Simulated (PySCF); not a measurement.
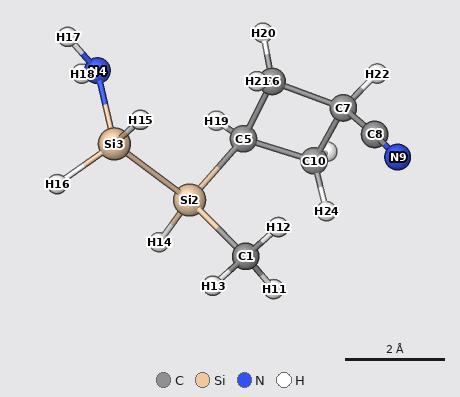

This is the input geometry for a relaxation of C$_{6}$H$_{14}$N$_{2}$Si$_{2}$. Style: ball-and-stick. Shown at a tilt.

The start comes from GFN2-xTB. Its atoms were then displaced at random by about 0.01 Å.

Computed with PBE0-D3(BJ)/def2-SVP geometry optimisation, gas phase in PySCF.

```xyz
24

C    -0.6604   -2.0687    0.7265
Si   -1.1488   -0.6923   -0.5309
Si   -2.4372    0.9480    0.4851
N    -2.1205    2.4104   -0.3997
C     0.4468    0.0730   -1.2832
C     1.2050    1.0362   -0.3324
C     2.4160    0.0551   -0.3103
C     2.6154   -0.5865    0.9469
N     2.7216   -1.1111    1.9813
C     1.6925   -0.8251   -1.3510
H    -0.2420   -2.9121    0.2510
H     0.0297   -1.6827    1.4744
H    -1.5922   -2.3804    1.2415
H    -1.8059   -1.3633   -1.6706
H    -2.0286    1.3168    1.8571
H    -3.8376    0.5676    0.5937
H    -2.5446    3.2766   -0.0432
H    -2.2580    2.3968   -1.3928
H     0.2151    0.5437   -2.2266
H     1.4276    2.0049   -0.7627
H     0.7304    1.2009    0.6323
H     3.3655    0.4656   -0.6442
H     2.1992   -0.7993   -2.3514
H     1.5466   -1.8544   -1.0632
```

Where does the relaxation end?

Answer. H18 moves most after the best rigid fit: 1.03 Å. Largest moves by element: H 1.03 Å, N 1.01 Å, C 0.65 Å, Si 0.21 Å. Some distances before and after: Si3–H16 1.455 → 1.507 Å, C1–H11 1.055 → 1.101 Å, C1–Si2 1.927 → 1.882 Å, C7–C8 1.426 → 1.452 Å. Bond angles that change, for instance: Si3–Si2–H14 114.3° → 108.9°, Si2–Si3–H15 115.4° → 110.2°, N4–Si3–H15 102.2° → 106.9°. Among other motions, torsion angles change about Si2–Si3 by about 25°, Si2–C5 by about 20°. Over 19 geometry steps the energy falls by 0.272 eV. Cost: 17 min on 1 thread of Arm Neoverse N1, on a shared host.

History of the run:

```json
{"step": "0", "E − E(0), eV": "0.0000"}
{"step": "1", "E − E(0), eV": "-0.2370"}
{"step": "2", "E − E(0), eV": "-0.2479"}
{"step": "3", "E − E(0), eV": "-0.2517"}
{"step": "4", "E − E(0), eV": "-0.2546"}
{"step": "5", "E − E(0), eV": "-0.2569"}
{"step": "6", "E − E(0), eV": "-0.2591"}
{"step": "7", "E − E(0), eV": "-0.2611"}
{"step": "8", "E − E(0), eV": "-0.2627"}
{"step": "9", "E − E(0), eV": "-0.2638"}
{"step": "10", "E − E(0), eV": "-0.2617"}
{"step": "11", "E − E(0), eV": "-0.2648"}
{"step": "12", "E − E(0), eV": "-0.2657"}
{"step": "13", "E − E(0), eV": "-0.2687"}
{"step": "14", "E − E(0), eV": "-0.2698"}
{"step": "15", "E − E(0), eV": "-0.2708"}
{"step": "16", "E − E(0), eV": "-0.2716"}
{"step": "17", "E − E(0), eV": "-0.2717"}
{"step": "18", "E − E(0), eV": "-0.2720"}
{"step": "19", "E − E(0), eV": "-0.2721"}
```

Final geometry:

```xyz
24

C    -0.6889   -1.8701    0.9143
Si   -1.0617   -0.5802   -0.4050
Si   -2.4641    1.1279    0.3764
N    -2.6690    2.2426   -0.9507
C     0.5086    0.2794   -1.0305
C     1.4261    0.8776    0.0661
C     2.5373   -0.1433   -0.3070
C     2.8060   -1.1532    0.7013
N     2.9903   -1.9633    1.5087
C     1.6731   -0.6250   -1.5057
H     0.0071   -2.6386    0.5443
H    -0.2338   -1.4177    1.8085
H    -1.6167   -2.3750    1.2244
H    -1.7150   -1.2458   -1.5840
H    -1.7925    1.8855    1.4819
H    -3.7295    0.5661    0.9706
H    -3.0865    3.1489   -0.7636
H    -3.0307    1.8734   -1.8243
H     0.1889    1.0220   -1.7781
H     1.7312    1.9160   -0.1230
H     1.0711    0.8132    1.1056
H     3.4955    0.3152   -0.5951
H     2.1023   -0.3272   -2.4726
H     1.4866   -1.7086   -1.5349
```

After the run, drawn alike:

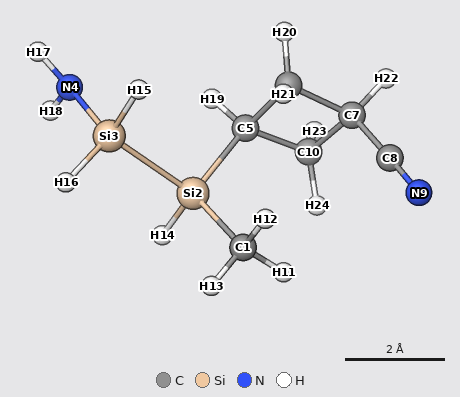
